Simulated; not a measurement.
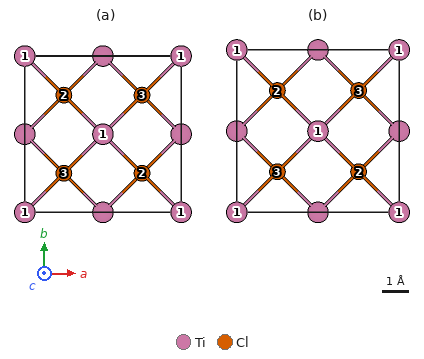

The structure of a crystal of TiCl2 (built on the fluorite type) (coarse preliminary run) before (left) and after (right) a relaxation, at one scale.

Style: ball-and-stick. Shown: the conventional cell (4 times the calculation's cell), along the c axis. Lengths and directions refer to the drawn axes.

The calculation used an electronic-structure code, DFT r2SCAN, scalar-relativistic, plane waves, PAW. Settings: plane-wave cutoff 500 eV; k-point mesh 6 × 6 × 6; occupations gaussian; smearing width 0.1 eV; collinear spin; cell and atoms relaxed; force threshold 0.05 eV/Å; at most 80 steps.

Describe what moved and what it gained.

Answer. The atoms keep their places relative to the cell (all moves are under 0.005 Å). The volume changes by +12.2 %, with a = b = c 6.028 → 6.264 Å (+3.9 %). Near-neighbour distances that change, for instance: Ti1–Cl2 2.610 → 2.712 Å. The space group stays Fm-3m (No. 225). The energy falls by 56.4 meV per atom in 2 accepted moves (3 points after the start). All forces vanish by symmetry, so only the cell relaxes. The pressure goes from 8.86 to 0.13 GPa. The SCF was repeated once at an unchanged geometry on a basis and grid sized afresh for the cell, which shifted the energy by 0.8 meV per atom at most.

Time and hardware: a run of the r2SCAN cell relaxation behind this (3 atoms in its input) took 59 s of wall time on one thread of Intel Xeon at 2.5 GHz (Skylake/Cascade Lake), with a peak memory of 0.6 GiB. The command was `dft run input.yaml --threads 1 --pin off --max-ram 2560MiB --backend cpu --events-out ev --progress --plain --runs-dir out`. The host was shared, so the time is rough. The program was a development build.
